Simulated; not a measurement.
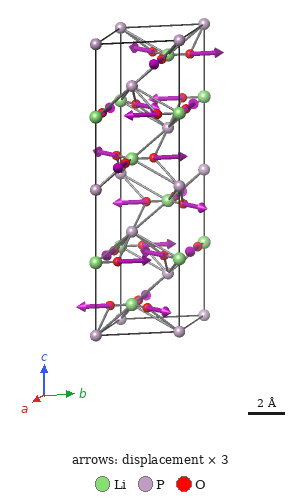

A relaxation of solid LiPO₃ (built on the calcite_167 type) (coarse preliminary run). The starting structure is drawn; purple arrows show the displacements (the part carried along by the change of the cell is left out), magnified 3 times.

The picture is a ball-and-stick view of the conventional cell (3 times the calculation's cell), seen slightly off an axis. Lengths and directions refer to the drawn axes.

Case: calcite type (R-3c, No. 167).

These are results of DFT PBE, scalar-relativistic, plane waves, PAW, not measurements. (plane-wave cutoff 420 eV; k-point mesh 6 × 6 × 6; occupations gaussian; smearing width 0.1 eV; no spin polarisation; cell and atoms relaxed; force threshold 0.04 eV/Å; at most 70 steps)

Question: Which element moves most?

Answer: Oxygen: up to 0.65 Å, against 0.00 Å for phosphorus.

Question: What did the optimiser do to the structure, and how much energy did it gain?

Answer: Over 8 accepted moves (11 points after the start) the energy falls by 3271 meV per atom. Largest force component: 17 eV/Å at the start, 0.00029 eV/Å at the end. Pressure: 26.98 GPa at the start and −0.14 GPa at the end. The line search rejected the trial step at point 7 of the run. The SCF was repeated twice at an unchanged geometry on a basis and grid sized afresh for the cell, which shifted the energy by 3.2 meV per atom at most. The largest moves relative to the cell, 0.65 Å, are those of O atoms. P and Li stay in place. The drawn cell changes as follows: a = b 4.793 → 4.688 Å (−2.2 %), c 16.623 → 11.724 Å (−29.5 %); the volume changes by −32.5 %. Some distances before and after: Li–O 1.256 → 1.882 Å, O–P 2.266 → 1.732 Å, Li–P 3.095 → 2.877 Å. The space group stays R-3c (No. 167). The run took 2.1 min on 1 thread of Intel(R) Xeon(R) Processor @ 2.70GHz, with other jobs on the host, peak memory 0.49 GiB.
